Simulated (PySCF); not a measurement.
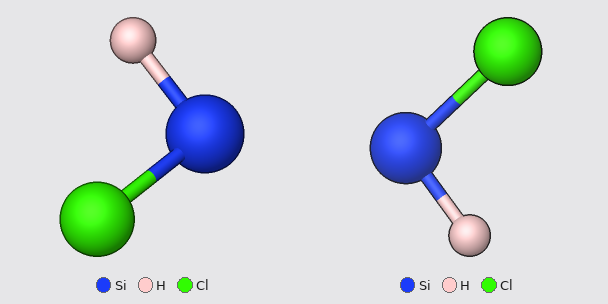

The picture comes from a calculation with PySCF.

The same structure drawn twice, from different directions.

Q: Give the formula.

A: ClHSi, 3 atoms: 1 chlorine, 1 hydrogen and 1 silicon.

Q: What is the point group of this geometry?

A: Cs.

Q: How many bonds of each kind are drawn?

A: 1 Si–H, 1 Cl–Si. Sticks follow a distance rule.

Run time: a run of the PBE0-D4/def2-TZVP relaxation behind this (3 atoms in its input) took 5.1 s on 4 threads of Arm Neoverse V1. The host was shared with other jobs.
